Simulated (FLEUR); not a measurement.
# Magnetic state of 1 ML Co on Pd(001), 1 substrate layers from several starts, part 3 of 3

Aim: find out whether 1 ML Co on Pd(001), 1 substrate layers carries moments, and which collinear order costs least.

FLEUR MaX-R8.1; LDA (VWN); all-electron FLAPW film, Dirac cores, scalar-relativistic bands.

So far, largest spin moment in the muffin-tin sphere (μB): step 2 (order 1, typed as ferro +) 2.09; step 3 (run 2 (antiferro q=(1/2,1/2,0) +-)) 1.91; step 4 (start 3: antiferro q=(0,1/2,0) +-) 1.97.

### Step 5. Start 4: no spin polarisation

A spinless run gives the zero against which the gain from the moments is read.

The k list default-1 (kpts.xml, not shown) is a Γ-centred 10×10×1 mesh.

Input file inp.xml:

```
<?xml version="1.0" encoding="UTF-8" standalone="no"?>
<fleurInput fleurInputVersion="0.39">
   <comment>
      CoPd
   </comment>
   <calculationSetup>
      <cutoffs Kmax="3.6" Gmax="10.8" GmaxXC="10.8" numbands="0"/>
      <scfLoop itmax="120" minDistance="0.00002" maxIterBroyd="15" imix="Anderson" alpha="0.03" precondParam="0.0" spinf="2.0" sdNocoIR="T"/>
      <coreElectrons ctail="T" frcor="F" kcrel="0" coretail_lmax="0"/>
      <xcFunctional name="vwn" relativisticCorrections="F"/>
      <magnetism jspins="1"/>
      <soc l_soc="F" theta="0.0" phi="0.0" spav="F"/>
      <expertModes spex="0" secvar="F"/>
      <geometryOptimization l_f="F" forcealpha="1.0" forcemix="BFGS" epsdisp="0.00001" epsforce="0.00001"/>
      <ldaU l_linMix="F" mixParam="0.05" spinf="1.0"/>
   </calculationSetup>
   <cell>
      <bzIntegration valenceElectrons="33.0" mode="hist" fermiSmearingEnergy="0.00293995">
         <kPointListSelection listName="default-1"/>
         <xi:include xmlns:xi="http://www.w3.org/2001/XInclude" href="kpts.xml"> </xi:include>
      </bzIntegration>
      <xi:include xmlns:xi="http://www.w3.org/2001/XInclude" href="sym.xml"> </xi:include>
      <filmLattice scale="1.0" dVac="8.85" dTilda="11.35">
         <bravaisMatrixFilm>
            <row-1>    5.2019757148367676     0.0000000000000000</row-1>
            <row-2>    0.0000000000000000     5.2019757148367676</row-2>
         </bravaisMatrixFilm>
         <vacuumEnergyParameters vacuum="1" spinUp="-.25" spinDown="-.25"/>
         <vacuumEnergyParameters vacuum="2" spinUp="-.25" spinDown="-.25"/>
      </filmLattice>
   </cell>
   <atomSpecies>
      <species name="Palladium (Pd)" element="Pd" atomicNumber="46">
         <mtSphere radius="2.36" gridPoints="781" logIncrement="0.016"/>
         <atomicCutoffs lmax="8" lnonsphr="6"/>
         <electronConfig flipSpins="F">
            <coreConfig>(1s1/2) (2s1/2) (2p1/2) (2p3/2) (3s1/2) (3p1/2) (3p3/2) (4s1/2) (3d3/2) (3d5/2)</coreConfig>
            <valenceConfig>(4p1/2) (4p3/2) (5s1/2) (4d3/2) (4d5/2)</valenceConfig>
            <stateOccupation state="(5s1/2)" spinUp="0.500000" spinDown="0.500000"/>
            <stateOccupation state="(4d3/2)" spinUp="1.800000" spinDown="1.800000"/>
            <stateOccupation state="(4d5/2)" spinUp="2.700000" spinDown="2.700000"/>
         </electronConfig>
         <energyParameters s="5" p="5" d="4" f="4"/>
         <lo type="SCLO" l="1" n="4" eDeriv="0"/>
      </species>
      <species name="Cobalt (Co)" element="Co" atomicNumber="27">
         <mtSphere radius="2.36" gridPoints="781" logIncrement="0.016"/>
         <atomicCutoffs lmax="8" lnonsphr="6"/>
         <electronConfig flipSpins="F">
            <coreConfig>(1s1/2) (2s1/2) (2p1/2) (2p3/2)</coreConfig>
            <valenceConfig>(3s1/2) (3p1/2) (3p3/2) (4s1/2) (3d3/2) (3d5/2)</valenceConfig>
            <stateOccupation state="(3d3/2)" spinUp="1.400000" spinDown="1.400000"/>
            <stateOccupation state="(3d5/2)" spinUp="2.100000" spinDown="2.100000"/>
         </electronConfig>
         <energyParameters s="4" p="4" d="3" f="4"/>
         <lo type="SCLO" l="0" n="3" eDeriv="0"/>
         <lo type="SCLO" l="1" n="3" eDeriv="0"/>
      </species>
   </atomSpecies>
   <atomGroups>
      <atomGroup species="Palladium (Pd)">
         <filmPos label="                   1">.0000000000 .0000000000 -1.6660249149</filmPos>
         <force calculate="T" relaxXYZ="TTT"/>
      </atomGroup>
      <atomGroup species="Cobalt (Co)">
         <filmPos label="                   2">1.000/2.000 1.000/2.000 1.6660249149</filmPos>
         <force calculate="T" relaxXYZ="TTT"/>
      </atomGroup>
   </atomGroups>
   <output dos="F" band="F" slice="F">
      <bandDOS minEnergy="-.5*Htr" maxEnergy="0.5*Htr" sigma="0.015" storeEVData="T"/>
      <plotting iplot="0" polar="F">
         <plot TwoD="T" vec1="  1.0  0.0  0.0" vec2="  0.0  1.0  0.0" vec3="  0.0  0.0  1.0" zero="  0.0  0.0 -0.5" file="plot"/>
      </plotting>
      <moessbauerParams electricFieldGradient="F" isomerShift="F" coreHyperfine="F" valenceHyperfine="F"/>
   </output>
</fleurInput>
```

Input file crystal.txt:

```
CoPd
&input film=T cartesian=F /
2.75276700000  0.00000000000  0.00000000000
0.00000000000  2.75276700000  0.00000000000
0.00000000000  0.00000000000  1.00000000000
1.8897261246
1.0 1.0 1.0

2
46 0.00000000000  0.00000000000  -1.66602491487
27 0.50000000000  0.50000000000  1.66602491487

&kpt div1=10 div2=10 div3=1 gamma=T /
```

Launch:

```console
$ OMP_NUM_THREADS=1 inpgen -f crystal.txt > inpgen.log  # inp.xml is then edited as shown
$ OMP_NUM_THREADS=1 mpirun -n 4 fleur_MPI > fleur.log
```

The log of the run:

```text
[banner, memory and clock lines left out]
Welcome to FLEUR        (www.flapw.de)
      MaX-Release 8.1          (www.max-centre.eu)

 ========== k-point set info ==========
 Selected k-point list: default-1
 k-point list type: mesh
 0 x 0 x 0
 Number of k points: 24

 [... set-up left out ...]
 Iteration:     1   Distance:      55.51702736 me/bohr^3
 Iteration:     2   Distance:      11.82357206 me/bohr^3
 Iteration:     3   Distance:      10.21771929 me/bohr^3
 Iteration:     4   Distance:       8.12919899 me/bohr^3
 Iteration:     5   Distance:       8.14794178 me/bohr^3
[...]
<FermiEnergy value="-0.1907441902" units="Htr"/>
         [... left out ...]
         <totalEnergy value="    -6433.3902920106" units="Htr">
            <sumOfEigenvalues value="    -3849.1972615323">
               <coreElectrons value="-3811.1858262930"/>
               <valenceElectrons value="-38.0114352394"/>
            </sumOfEigenvalues>
         [... left out ...]
            <freeEnergy value="-6433.3961203598"/>
            <extrapolationTo0K value="-6433.3932061852"/>
         </totalEnergy>
         <densityConvergence units="me/bohr^3">
            <chargeDensity spin="1" distance="0.0000044356"/>
         </densityConvergence>
      </iteration>
```

The job ended after 9.7 s (4 MPI ranks of Intel Xeon 6975P-C (Granite Rapids), shared host; peak memory 0.23 GiB).

This step gave:

```yaml
free_energy: -175061.6267 eV
program_s_band_gap_on_this_mesh_in_a_metal_only_a_level_spacing: 0.003572 eV
final_state: non-magnetic (no spin polarisation)
```

It lies 512 meV a seeded atom over the first start.

### Step 6. Energies of the orders

Free energies are divided by the number of seeded atoms, so that cells of unlike size compare. Wavevectors q in the names are fractions of the primitive cell's reciprocal vectors.

Orders:

```tsv
start	final state	typed order kept	energy over the lowest (meV a seeded atom)	largest sphere moment (μB)	net moment (μB a primitive cell)	mesh matched	CPU time (s)
ferro +	ferromagnetic	yes	0	2.09	2.381	yes	71.84
antiferro q=(1/2,1/2,0) +-	antiferromagnetic	yes	239.9	1.912	0	yes	281.1
antiferro q=(0,1/2,0) +-	antiferromagnetic	yes	174.9	1.973	0	yes	280.1
no spin polarisation	non-magnetic	-	511.7	0	0	yes	36.27
```

### Step 7. Spin–orbit coupling, moments along z

Spin–orbit coupling ties the spins to the lattice and lets orbital moments form.

A new self-consistent run of the start ferro +, with the moments along z.

Input file inp.xml:

```
<?xml version="1.0" encoding="UTF-8" standalone="no"?>
<fleurInput fleurInputVersion="0.39">
   <comment>
      CoPd
   </comment>
   <calculationSetup>
      <cutoffs Kmax="3.6" Gmax="10.8" GmaxXC="10.8" numbands="73"/>
      <scfLoop itmax="120" minDistance="0.00002" maxIterBroyd="15" imix="Anderson" alpha="0.03" precondParam="0.0" spinf="2.0" sdNocoIR="T"/>
      <coreElectrons ctail="T" frcor="F" kcrel="0" coretail_lmax="0"/>
      <xcFunctional name="vwn" relativisticCorrections="F"/>
      <magnetism jspins="2"/>
      <soc l_soc="T" theta="0.0" phi="0.0" spav="F"/>
      <expertModes spex="0" secvar="F"/>
      <geometryOptimization l_f="F" forcealpha="1.0" forcemix="BFGS" epsdisp="0.00001" epsforce="0.00001"/>
      <ldaU l_linMix="F" mixParam="0.05" spinf="1.0"/>
   </calculationSetup>
   <cell>
      <bzIntegration valenceElectrons="33.0" mode="hist" fermiSmearingEnergy="0.00293995">
         <kPointListSelection listName="default-1"/>
         <xi:include xmlns:xi="http://www.w3.org/2001/XInclude" href="kpts.xml"> </xi:include>
      </bzIntegration>
      <xi:include xmlns:xi="http://www.w3.org/2001/XInclude" href="sym.xml"> </xi:include>
      <filmLattice scale="1.0" dVac="8.85" dTilda="11.35">
         <bravaisMatrixFilm>
            <row-1>    5.2019757148367676     0.0000000000000000</row-1>
            <row-2>    0.0000000000000000     5.2019757148367676</row-2>
         </bravaisMatrixFilm>
         <vacuumEnergyParameters vacuum="1" spinUp="-.25" spinDown="-.25"/>
         <vacuumEnergyParameters vacuum="2" spinUp="-.25" spinDown="-.25"/>
      </filmLattice>
   </cell>
   <atomSpecies>
      <species name="Palladium (Pd)" element="Pd" atomicNumber="46">
         <mtSphere radius="2.36" gridPoints="781" logIncrement="0.016"/>
         <atomicCutoffs lmax="8" lnonsphr="6"/>
         <electronConfig flipSpins="F">
            <coreConfig>(1s1/2) (2s1/2) (2p1/2) (2p3/2) (3s1/2) (3p1/2) (3p3/2) (4s1/2) (3d3/2) (3d5/2)</coreConfig>
            <valenceConfig>(4p1/2) (4p3/2) (5s1/2) (4d3/2) (4d5/2)</valenceConfig>
            <stateOccupation state="(5s1/2)" spinUp="0.500000" spinDown="0.500000"/>
            <stateOccupation state="(4d3/2)" spinUp="1.800000" spinDown="1.800000"/>
            <stateOccupation state="(4d5/2)" spinUp="2.700000" spinDown="2.700000"/>
         </electronConfig>
         <energyParameters s="5" p="5" d="4" f="4"/>
         <lo type="SCLO" l="1" n="4" eDeriv="0"/>
      </species>
      <species name="Cobalt (Co2.000" element="Co" atomicNumber="27">
         <mtSphere radius="2.36" gridPoints="781" logIncrement="0.016"/>
         <atomicCutoffs lmax="8" lnonsphr="6"/>
         <electronConfig flipSpins="F">
            <coreConfig>(1s1/2) (2s1/2) (2p1/2) (2p3/2)</coreConfig>
            <valenceConfig>(3s1/2) (3p1/2) (3p3/2) (4s1/2) (3d3/2) (3d5/2)</valenceConfig>
            <stateOccupation state="(3d3/2)" spinUp="1.5" spinDown="1.3"/>
            <stateOccupation state="(3d5/2)" spinUp="3.0" spinDown="1.2"/>
         </electronConfig>
         <energyParameters s="4" p="4" d="3" f="4"/>
         <lo type="SCLO" l="0" n="3" eDeriv="0"/>
         <lo type="SCLO" l="1" n="3" eDeriv="0"/>
      </species>
   </atomSpecies>
   <atomGroups>
      <atomGroup species="Palladium (Pd)">
         <filmPos label="                   1">.0000000000 .0000000000 -1.6660249149</filmPos>
         <force calculate="T" relaxXYZ="TTT"/>
      </atomGroup>
      <atomGroup species="Cobalt (Co2.000">
         <filmPos label="                   2">1.000/2.000 1.000/2.000 1.6660249149</filmPos>
         <force calculate="T" relaxXYZ="TTT"/>
      </atomGroup>
   </atomGroups>
   <output dos="F" band="F" slice="F">
      <bandDOS minEnergy="-.5*Htr" maxEnergy="0.5*Htr" sigma="0.015" storeEVData="T"/>
      <plotting iplot="0" polar="F">
         <plot TwoD="T" vec1="  1.0  0.0  0.0" vec2="  0.0  1.0  0.0" vec3="  0.0  0.0  1.0" zero="  0.0  0.0 -0.5" file="plot"/>
      </plotting>
      <moessbauerParams electricFieldGradient="F" isomerShift="F" coreHyperfine="F" valenceHyperfine="F"/>
   </output>
</fleurInput>
```

Input file crystal.txt:

```
CoPd
&input film=T cartesian=F /
2.75276700000  0.00000000000  0.00000000000
0.00000000000  2.75276700000  0.00000000000
0.00000000000  0.00000000000  1.00000000000
1.8897261246
1.0 1.0 1.0

2
46 0.00000000000  0.00000000000  -1.66602491487
27 0.50000000000  0.50000000000  1.66602491487 : 2.000

&soc 0.0000000 0.0000000 /
&kpt div1=10 div2=10 div3=1 gamma=T /
```

The log of the run:

```text
[banner, memory and clock lines left out]
Welcome to FLEUR        (www.flapw.de)
      MaX-Release 8.1          (www.max-centre.eu)

 ========== k-point set info ==========
 Selected k-point list: default-1
 k-point list type: mesh
 0 x 0 x 0
 Number of k points: 28

 [... set-up left out ...]
 Iteration:     1   Distance:      48.94930451 me/bohr^3
 Iteration:     2   Distance:       9.38975236 me/bohr^3
 Iteration:     3   Distance:       9.14572515 me/bohr^3
 Iteration:     4   Distance:       7.27019018 me/bohr^3
 Iteration:     5   Distance:       6.56840169 me/bohr^3
 Iteration:     6   Distance:       6.27790749 me/bohr^3
 Iteration:     7   Distance:       5.09967324 me/bohr^3
 Iteration:     8   Distance:       4.63478986 me/bohr^3
 Iteration:     9   Distance:       2.14906335 me/bohr^3
 Iteration:    10   Distance:       2.07697009 me/bohr^3
 Iteration:    11   Distance:       1.57179801 me/bohr^3
 Iteration:    12   Distance:       1.14676790 me/bohr^3
 Iteration:    13   Distance:       0.41540278 me/bohr^3
 Iteration:    14   Distance:       0.35464740 me/bohr^3
[... lines left out ...]
 Iteration:    23   Distance:       0.00113875 me/bohr^3
 Iteration:    24   Distance:       0.00165782 me/bohr^3
 Iteration:    25   Distance:       0.00114720 me/bohr^3
 Iteration:    26   Distance:       0.00025213 me/bohr^3
 Iteration:    27   Distance:       0.00023442 me/bohr^3
 Iteration:    28   Distance:       0.00007211 me/bohr^3
 Iteration:    29   Distance:       0.00001150 me/bohr^3

 ********************************************************************
 Run finished successfully
 Stop message:
   all done
 ********************************************************************

--- out.xml (last complete iteration) ---
<iteration numberForCurrentRun="   29" overallNumber="   29">
         [... left out ...]
         <bandgap value="0.0260510451" units="eV"/>
         <sumValenceSingleParticleEnergies value="-38.1906509793" units="Htr"/>
         <FermiEnergy value="-0.1825376638" units="Htr"/>
         [... left out ...]
         <magneticMomentsInMTSpheres units="muBohr">
            <globalMagMoment atomType="1" vec="0.00000   0.00000   0.31939"/>
            <globalMagMoment atomType="2" vec="0.00000   0.00000   2.08444"/>
         </magneticMomentsInMTSpheres>
         <orbitalMomentsInMTSpheres units="muBohr">
            <globalMagMoment atomType="1" vec="0.00000   0.00000   0.03505"/>
            <globalMagMoment atomType="2" vec="0.00000   0.00000   0.15468"/>
         </orbitalMomentsInMTSpheres>
         [... left out ...]
         <totalEnergy value="    -6433.4178416433" units="Htr">
            <sumOfEigenvalues value="    -3849.2444797104">
               <coreElectrons value="-3811.0538287311"/>
               <valenceElectrons value="-38.1906509793"/>
            </sumOfEigenvalues>
         [... left out ...]
            <freeEnergy value="-6433.4204660452"/>
            <extrapolationTo0K value="-6433.4191538442"/>
         </totalEnergy>
         <densityConvergence units="me/bohr^3">
            <chargeDensity spin="1" distance="0.0000074390"/>
            <chargeDensity spin="2" distance="0.0000068190"/>
            <overallChargeDensity distance="0.0000084473"/>
            <spinDensity distance="0.0000115030"/>
         </densityConvergence>
      </iteration>
```

Wall time 31 s (4 MPI ranks); peak memory 0.34 GiB; 2 min of CPU time.

Spin moment in the muffin-tin sphere by atom:

```tsv
atom	spin moment in the muffin-tin sphere (μB)
Pd1	0.32
Co2	2.08
```

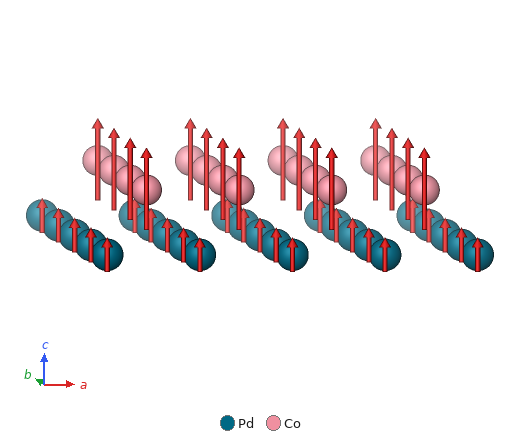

Spin moment in the muffin-tin sphere as arrows, the longest 2.08 μB. Up and down stand for the sign. Arrows give size and sign along the axis of quantisation, drawn up and down the page. Each arrow also spans its atom, so small moments look longer than they are. 4×4×1 cells are drawn. Some periodic images of atoms are drawn too.

Read from the output:

```yaml
free_energy: -175062.2892 eV
program_s_band_gap_on_this_mesh_in_a_metal_only_a_level_spacing: 0.02605 eV
magnetization: 2.372 μB
final_state: ferromagnetic
orbital_moment_along_the_spin: 0.1547 μB
```

Orbital moment in the sphere, along the spin axis by atom:

```tsv
atom	orbital moment in the sphere, along the spin axis (μB)
Pd1	0.035
Co2	0.155
```

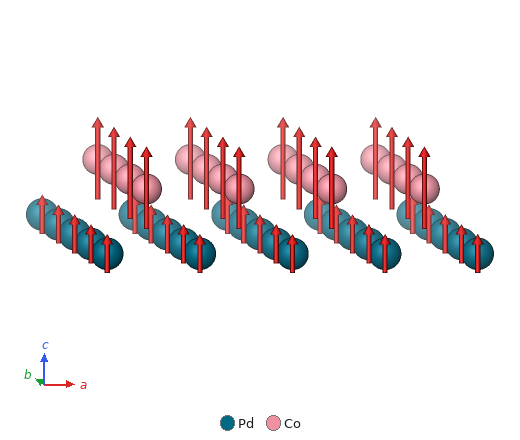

Orbital moment in the sphere, along the spin axis as arrows, the longest 0.155 μB. Up and down stand for the sign. Arrows give size and sign along the axis of quantisation, drawn up and down the page. Each arrow also spans its atom, so small moments look longer than they are. 4×4×1 cells are drawn. Some periodic images of atoms are drawn too.

### Step 8. What came out

```json
{
  "lowest state found": "ferromagnetic (typed ferro +)",
  "largest site spin moment": "2.09 μB",
  "next finished state": "antiferromagnetic, 175 meV a seeded atom higher",
  "energy gained by spin polarisation": "512 meV a seeded atom",
  "orbital moment on the atom of largest spin, along its spin (spin–orbit run)": "0.155 μB"
}
```

What this shows: The lowest state found is ferromagnetic, reached from the start ferro +, with moments up to 2.09 μB. The next finished state costs 175 meV a seeded atom. The orbital moment is parallel to the spin, as Hund's third rule has it for a shell over half filled. This is the lowest of 4 finished starts, no proof of the ground state. With one substrate layer the cell is a free-standing, unrelaxed film and no surface.

[Logs and program files are shortened in this print: banners, set-up blocks, solver, clock and traceback lines can be left out without a mark of their own.]

[Logs are printed without paths, hosts, clocks, repeated set-up lines and the standing remarks that a program may print on its own settings, such as how far it seeks lower states.]

[Hosts, paths, dates, database ids (printed as entryN), source tags and the programs' standing remarks are cut or masked in the printed files.]

[Where a cell is said to come from a database of computed structures, the database is the Materials Project.]
